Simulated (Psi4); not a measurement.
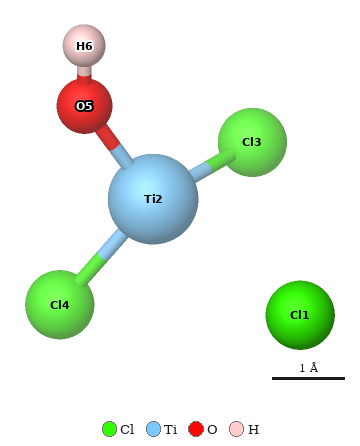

Figure 1. The structure as given in the input (ball-and-stick view, seen at a tilt; atoms are numbered from 1 in the order of the input). Sticks mark near contacts. Bond lengths as drawn: Cl–Ti 2.18 Å, H–O 0.96 Å and O–Ti 1.74 Å.

Single-point calculation of TiHCl3O (part 1 of 2)

The run: single-point calculation of TiHCl3O. Method and program: PBE/def2-SVP, UKS, dispersion D3(BJ) (Psi4 1.11).

The run did not end well.

**The input (cl3hoti.inp)**
```
memory 1.6 GB

molecule geom {
  0 1
  Cl    -5.42010302    -2.30248199     4.77040951
  Ti    -0.15227413    -0.65662314    -0.17702954
  Cl     3.32085351    -2.57562112     0.92231863
  Cl    -1.31033609    -1.84951275    -3.94565366
  O      0.36261955     2.59996079    -0.16523765
  H      0.85801125     4.05276334     0.79404402
  units bohr
  symmetry c1
}

set basis def2-SVP
set reference uks
set guess_mix true
set level_shift 0.3
set level_shift_cutoff 1e-09
set d_convergence 1e-06
set maxiter 150

set reference uhf
set stability_analysis follow
set max_attempts 5
energy('scf')
set reference uks
set stability_analysis none
set guess read
set guess_mix false

energy('pbe-d3bj')
```

Launched with:
```bash
psi4 cl3hoti.inp cl3hoti.out -n 1
```

**Output**
```
Psi4 1.11 release

   => Loading Basis Set <=

    Name: DEF2-SVP
    Role: ORBITAL
    Keyword: BASIS

         ---------------------------------------------------------
                                   SCF
                              UHF Reference
                        1 Threads,   1525 MiB Core
         ---------------------------------------------------------

  ==> Geometry <==

    Molecular point group: c1
    Full point group: C1

    Geometry (in Bohr), charge = 0, multiplicity = 1:

       Center              X                  Y                   Z               Mass
    ------------   -----------------  -----------------  -----------------  -----------------
         CL          -4.714417857722    -1.000976623763     4.471556876838    34.968852682000
         TI           0.553411032278     0.644882226237    -0.475882173162    47.947941980000
         CL           4.026538672278    -1.274115753763     0.623465996838    34.968852682000
         CL          -0.604650927722    -0.548007383763    -4.244506293162    34.968852682000
         O            1.068304712278     3.901466156237    -0.464090283162    15.994914619570
         H            1.563696412278     5.354268706237     0.495191386838     1.007825032230

  Running in c1 symmetry.

  Rotational constants: A =      0.05134  B =      0.02567  C =      0.02173 [cm^-1]
  Rotational constants: A =   1539.08714  B =    769.55127  C =    651.34844 [MHz]
  Nuclear repulsion =  463.506171410050797

  Charge       = 0
  Multiplicity = 1
  Electrons    = 82
  Nalpha       = 41
  Nbeta        = 41

  ==> Algorithm <==

  SCF Algorithm Type is DF.
  DIIS enabled.
  MOM disabled.
  Fractional occupation disabled.
  Guess Type is SAD.
  Energy threshold   = 1.00e-06
  Density threshold  = 1.00e-06
  Integral threshold = 1.00e-12

  ==> Primary Basis <==

  Basis Set: DEF2-SVP
    Blend: DEF2-SVP
    Number of shells: 44
    Number of basis functions: 104
    Number of Cartesian functions: 113
    Spherical Harmonics?: true
    Max angular momentum: 3

   => Loading Basis Set <=

    Name: (DEF2-SVP AUX)
    Role: JKFIT
    Keyword: DF_BASIS_SCF

  ==> Integral Setup <==

  DFHelper Memory: AOs need 0.060 GiB; user supplied 1.118 GiB.
  SCF_SUBTYPE=INCORE selected. In-core MEM_DF algorithm will be used.
  Using in-core AOs.

  ==> MemDFJK: Density-Fitted J/K Matrices <==

    J tasked:                   Yes
    K tasked:                   Yes
    wK tasked:                   No
    Memory [MiB]:              1144
    Algorithm:                 Core
    Schwarz Cutoff:           1E-12
    Mask sparsity (%):      11.9268
    Fitting Condition:        1E-10

   => Auxiliary Basis Set <=

  Basis Set: (DEF2-SVP AUX)
    Blend: DEF2-UNIVERSAL-JKFIT
    Number of shells: 203
    Number of basis functions: 743
    Number of Cartesian functions: 955
    Spherical Harmonics?: true
    Max angular momentum: 6

  Minimum eigenvalue in the overlap matrix is 1.8163452192E-02.
  Reciprocal condition number of the overlap matrix is 4.8080032784E-03.
    Using symmetric orthogonalization.

  ==> Pre-Iterations <==

  SCF Guess: Superposition of Atomic Densities via on-the-fly atomic UHF (no occupation information).

   -------------------------
    Irrep   Nso     Nmo
   -------------------------
     A        104     104
   -------------------------
    Total     104     104
   -------------------------

  ==> Iterations <==

                           Total Energy        Delta E     RMS |[F,P]|

   @DF-UHF iter SAD: -2300.21528740750273   -2.30022e+03   0.00000e+00
  Mixing beta HOMO/LUMO orbitals (41,42)
   @DF-UHF iter   1: -2301.36021731680012   -1.14493e+00   7.61889e-03 ADIIS/DIIS/SHIFT
   @DF-UHF iter   2: -2301.16584348327115    1.94374e-01   1.10419e-02 ADIIS/DIIS/SHIFT
   @DF-UHF iter   3: -2301.55707486402571   -3.91231e-01   6.29396e-03 ADIIS/DIIS/SHIFT
   @DF-UHF iter   4: -2301.75037084256110   -1.93296e-01   2.11636e-03 ADIIS/DIIS/SHIFT
   @DF-UHF iter   5: -2301.78253457426581   -3.21637e-02   6.86298e-04 ADIIS/DIIS/SHIFT
   @DF-UHF iter   6: -2301.78886581736288   -6.33124e-03   3.45557e-04 ADIIS/DIIS/SHIFT
   @DF-UHF iter   7: -2301.79279567351568   -3.92986e-03   2.48508e-04 ADIIS/DIIS/SHIFT
   @DF-UHF iter   8: -2301.79613950526482   -3.34383e-03   1.99803e-04 ADIIS/DIIS/SHIFT
   @DF-UHF iter   9: -2301.79878869711820   -2.64919e-03   1.65600e-04 ADIIS/DIIS/SHIFT
   @DF-UHF iter  10: -2301.80033522710346   -1.54653e-03   1.54308e-04 ADIIS/DIIS/SHIFT
[... 27 lines of further cycles ...]
   @DF-UHF iter  38: -2301.80231740220052   -2.59793e-08   3.78354e-06 DIIS/SHIFT
   @DF-UHF iter  39: -2301.80231748817232   -8.59718e-08   3.84860e-06 DIIS/SHIFT
   @DF-UHF iter  40: -2301.80231748762981    5.42514e-10   3.79400e-06 DIIS/SHIFT
   @DF-UHF iter  41: -2301.80231740851559    7.91142e-08   3.67054e-06 DIIS/SHIFT
   @DF-UHF iter  42: -2301.80231728165245    1.26863e-07   3.26873e-06 DIIS/SHIFT
   @DF-UHF iter  43: -2301.80231731189724   -3.02448e-08   2.84287e-06 DIIS/SHIFT
   @DF-UHF iter  44: -2301.80231736447604   -5.25788e-08   2.26605e-06 DIIS/SHIFT
   @DF-UHF iter  45: -2301.80231741959096   -5.51149e-08   1.75339e-06 DIIS/SHIFT
   @DF-UHF iter  46: -2301.80231748504275   -6.54518e-08   1.29204e-06 DIIS/SHIFT
   @DF-UHF iter  47: -2301.80231753237058   -4.73278e-08   8.96037e-07 DIIS/SHIFT
  Energy and wave function converged.

    Negative totally symmetric eigenvalue detected: -0.117529
    Wavefunction unstable!
    Lowest UHF->UHF stability eigenvalues:
       A -0.117529

    Rotating orbitals by 0.5 * pi / 2 radians along unstable eigenvector.
    Running SCF again with the rotated orbitals.
   @DF-UHF iter  48: -2301.56394724461279   -2.30156e+03   4.86013e-03 ADIIS/DIIS/SHIFT
   @DF-UHF iter  49: -2301.80937655936941   -2.45429e-01   2.40830e-03 ADIIS/DIIS/SHIFT
   @DF-UHF iter  50: -2301.87028420662318   -6.09076e-02   1.10493e-03 ADIIS/DIIS/SHIFT
   @DF-UHF iter  51: -2301.89336379251654   -2.30796e-02   5.97376e-04 ADIIS/DIIS/SHIFT
   @DF-UHF iter  52: -2301.90163984529363   -8.27605e-03   3.93454e-04 ADIIS/DIIS/SHIFT
   @DF-UHF iter  53: -2301.90572275310387   -4.08291e-03   2.54794e-04 ADIIS/DIIS/SHIFT
   @DF-UHF iter  54: -2301.90824052963626   -2.51778e-03   1.51707e-04 ADIIS/DIIS/SHIFT
   @DF-UHF iter  55: -2301.90908334261985   -8.42813e-04   9.18829e-05 DIIS/SHIFT
   @DF-UHF iter  56: -2301.90939291207224   -3.09569e-04   5.73789e-05 DIIS/SHIFT
   @DF-UHF iter  57: -2301.90955100280462   -1.58091e-04   4.39814e-05 DIIS/SHIFT
   @DF-UHF iter  58: -2301.90967433201195   -1.23329e-04   3.69705e-05 DIIS/SHIFT
   @DF-UHF iter  59: -2301.90980891311756   -1.34581e-04   3.20405e-05 DIIS/SHIFT
   @DF-UHF iter  60: -2301.90990242177440   -9.35087e-05   2.84642e-05 DIIS/SHIFT
   @DF-UHF iter  61: -2301.91006518571930   -1.62764e-04   2.95698e-05 DIIS/SHIFT
   @DF-UHF iter  62: -2301.91011324048077   -4.80548e-05   2.03658e-05 DIIS/SHIFT
   @DF-UHF iter  63: -2301.91016581085614   -5.25704e-05   1.85685e-05 DIIS/SHIFT
   @DF-UHF iter  64: -2301.91019772387335   -3.19130e-05   1.49972e-05 DIIS/SHIFT
   @DF-UHF iter  65: -2301.91021162753304   -1.39037e-05   1.09986e-05 DIIS/SHIFT
   @DF-UHF iter  66: -2301.91022532851457   -1.37010e-05   9.28828e-06 DIIS/SHIFT
   @DF-UHF iter  67: -2301.91023284233233   -7.51382e-06   7.19226e-06 DIIS/SHIFT
   @DF-UHF iter  68: -2301.91023725997547   -4.41764e-06   5.87174e-06 DIIS/SHIFT
   @DF-UHF iter  69: -2301.91023905347311   -1.79350e-06   4.17753e-06 DIIS/SHIFT
   @DF-UHF iter  70: -2301.91024034071324   -1.28724e-06   3.54486e-06 DIIS/SHIFT
   @DF-UHF iter  71: -2301.91024110372337   -7.63010e-07   3.11392e-06 DIIS/SHIFT
   @DF-UHF iter  72: -2301.91024200876836   -9.05045e-07   2.70840e-06 DIIS/SHIFT
   @DF-UHF iter  73: -2301.91024266167187   -6.52904e-07   2.43624e-06 DIIS/SHIFT
   @DF-UHF iter  74: -2301.91024370232617   -1.04065e-06   2.42377e-06 DIIS/SHIFT
   @DF-UHF iter  75: -2301.91024406754741   -3.65221e-07   2.05481e-06 DIIS/SHIFT
   @DF-UHF iter  76: -2301.91024518803442   -1.12049e-06   2.47946e-06 DIIS/SHIFT
   @DF-UHF iter  77: -2301.91024612121510   -9.33181e-07   2.57510e-06 DIIS/SHIFT
   @DF-UHF iter  78: -2301.91024667662168   -5.55407e-07   2.13487e-06 DIIS/SHIFT
   @DF-UHF iter  79: -2301.91024705357177   -3.76950e-07   1.83075e-06 DIIS/SHIFT
   @DF-UHF iter  80: -2301.91024739901695   -3.45445e-07   1.68262e-06 DIIS/SHIFT
   @DF-UHF iter  81: -2301.91024758339108   -1.84374e-07   1.27452e-06 DIIS/SHIFT
   @DF-UHF iter  82: -2301.91024780342968   -2.20039e-07   1.31725e-06 DIIS/SHIFT
   @DF-UHF iter  83: -2301.91024789974153   -9.63119e-08   1.00742e-06 DIIS/SHIFT
   @DF-UHF iter  84: -2301.91024797203590   -7.22944e-08   9.38970e-07 DIIS/SHIFT
    Negative totally symmetric eigenvalue detected: -0.005356
    Wavefunction unstable!
    Lowest UHF->UHF stability eigenvalues:
       A -0.005356

    Rotating orbitals by 0.5 * pi / 2 radians along unstable eigenvector.
    Running SCF again with the rotated orbitals.
   @DF-UHF iter  85: -2301.87510088686622   -2.30188e+03   2.34649e-03 ADIIS/DIIS/SHIFT
   @DF-UHF iter  86: -2301.90924971217100   -3.41488e-02   8.91737e-04 ADIIS/DIIS/SHIFT
   @DF-UHF iter  87: -2301.91535029923307   -6.10059e-03   1.75856e-04 ADIIS/DIIS/SHIFT
   @DF-UHF iter  88: -2301.91563001003306   -2.79711e-04   4.54857e-05 DIIS/SHIFT
   @DF-UHF iter  89: -2301.91565677391054   -2.67639e-05   2.19876e-05 DIIS/SHIFT
   @DF-UHF iter  90: -2301.91566773511613   -1.09612e-05   1.40298e-05 DIIS/SHIFT
   @DF-UHF iter  91: -2301.91567331365331   -5.57854e-06   1.16251e-05 DIIS/SHIFT
   @DF-UHF iter  92: -2301.91567966170942   -6.34806e-06   1.02643e-05 DIIS/SHIFT
   @DF-UHF iter  93: -2301.91568570199979   -6.04029e-06   9.56362e-06 DIIS/SHIFT
   @DF-UHF iter  94: -2301.91569604938786   -1.03474e-05   8.86207e-06 DIIS/SHIFT
   @DF-UHF iter  95: -2301.91570142480668   -5.37542e-06   8.27543e-06 DIIS/SHIFT
   @DF-UHF iter  96: -2301.91572010866912   -1.86839e-05   9.84771e-06 DIIS/SHIFT
   @DF-UHF iter  97: -2301.91573085261052   -1.07439e-05   8.30519e-06 DIIS/SHIFT
   @DF-UHF iter  98: -2301.91573778650309   -6.93389e-06   6.93141e-06 DIIS/SHIFT
   @DF-UHF iter  99: -2301.91574346361585   -5.67711e-06   6.24153e-06 DIIS/SHIFT
   @DF-UHF iter 100: -2301.91574753736495   -4.07375e-06   5.30950e-06 DIIS/SHIFT
   @DF-UHF iter 101: -2301.91575151153302   -3.97417e-06   5.17154e-06 DIIS/SHIFT
   @DF-UHF iter 102: -2301.91575345155888   -1.94003e-06   3.99635e-06 DIIS/SHIFT
   @DF-UHF iter 103: -2301.91575744508191   -3.99352e-06   5.62018e-06 DIIS/SHIFT
   @DF-UHF iter 104: -2301.91575934779848   -1.90272e-06   3.95939e-06 DIIS/SHIFT
   @DF-UHF iter 105: -2301.91576078307753   -1.43528e-06   3.41069e-06 DIIS/SHIFT
   @DF-UHF iter 106: -2301.91576209548748   -1.31241e-06   3.06367e-06 DIIS/SHIFT
   @DF-UHF iter 107: -2301.91576268480776   -5.89320e-07   2.52982e-06 DIIS/SHIFT
   @DF-UHF iter 108: -2301.91576446505496   -1.78025e-06   3.31170e-06 DIIS/SHIFT
   @DF-UHF iter 109: -2301.91576564603929   -1.18098e-06   2.83387e-06 DIIS/SHIFT
   @DF-UHF iter 110: -2301.91576708854154   -1.44250e-06   4.05962e-06 DIIS/SHIFT
   @DF-UHF iter 111: -2301.91576766941080   -5.80869e-07   2.31260e-06 DIIS/SHIFT
   @DF-UHF iter 112: -2301.91576815062990   -4.81219e-07   2.39328e-06 DIIS/SHIFT
   @DF-UHF iter 113: -2301.91576837920002   -2.28570e-07   1.56648e-06 DIIS/SHIFT
   @DF-UHF iter 114: -2301.91576862971306   -2.50513e-07   1.48336e-06 DIIS/SHIFT
   @DF-UHF iter 115: -2301.91576882700110   -1.97288e-07   1.39638e-06 DIIS/SHIFT
   @DF-UHF iter 116: -2301.91576900803739   -1.81036e-07   1.27509e-06 DIIS/SHIFT
   @DF-UHF iter 117: -2301.91576912618257   -1.18145e-07   1.11994e-06 DIIS/SHIFT
   @DF-UHF iter 118: -2301.91576938365324   -2.57471e-07   1.33624e-06 DIIS/SHIFT
   @DF-UHF iter 119: -2301.91576953216600   -1.48513e-07   1.06830e-06 DIIS/SHIFT
   @DF-UHF iter 120: -2301.91576975734915   -2.25183e-07   1.21156e-06 DIIS/SHIFT
   @DF-UHF iter 121: -2301.91576992223236   -1.64883e-07   1.06200e-06 DIIS/SHIFT
   @DF-UHF iter 122: -2301.91577011212030   -1.89888e-07   1.09628e-06 DIIS/SHIFT
   @DF-UHF iter 123: -2301.91577018747876   -7.53585e-08   7.74894e-07 DIIS/SHIFT
    Wavefunction stable under totally symmetric rotations.
    Lowest totally symmetric eigenvalue: 0.000206
    Lowest UHF->UHF stability eigenvalues:
       A 0.000206

    Stability analysis over.

  ==> Post-Iterations <==

   @Spin Contamination Metric:   1.010644633E+00
   @S^2 Expected:                0.000000000E+00
   @S^2 Observed:                1.010644633E+00
   @S   Expected:                0.000000000E+00
   @S   Observed:                0.000000000E+00

    Orbital Energies [Eh]
    ---------------------

    Alpha Occupied:

       1A   -183.411772     2A   -104.878410     3A   -104.753730
       4A   -104.750767     5A    -21.570114     6A    -20.559865
       7A    -17.955385     8A    -17.944866     9A    -17.932349
      10A    -10.638752    11A    -10.519225    12A    -10.516304
      13A     -8.131562    14A     -8.106347    15A     -8.106175
      16A     -7.993558    17A     -7.991586    18A     -7.991295
      19A     -7.990646    20A     -7.988628    21A     -7.988404
      22A     -2.954739    23A     -1.910487    24A     -1.873398
      25A     -1.833947    26A     -1.291333    27A     -1.161427
      28A     -1.047545    29A     -1.039326    30A     -0.698754
      31A     -0.605592    32A     -0.541260    33A     -0.535769
      34A     -0.533020    35A     -0.531537    36A     -0.494492
      37A     -0.480448    38A     -0.463401    39A     -0.449988
      40A     -0.443536    41A     -0.430081

    Alpha Virtual:
```

The Psi4 run behind this (6 atoms in its input) lasted 68 s of wall time on one thread of Intel Xeon 6975P-C (Granite Rapids). The host was shared with other jobs, which can slow a run.
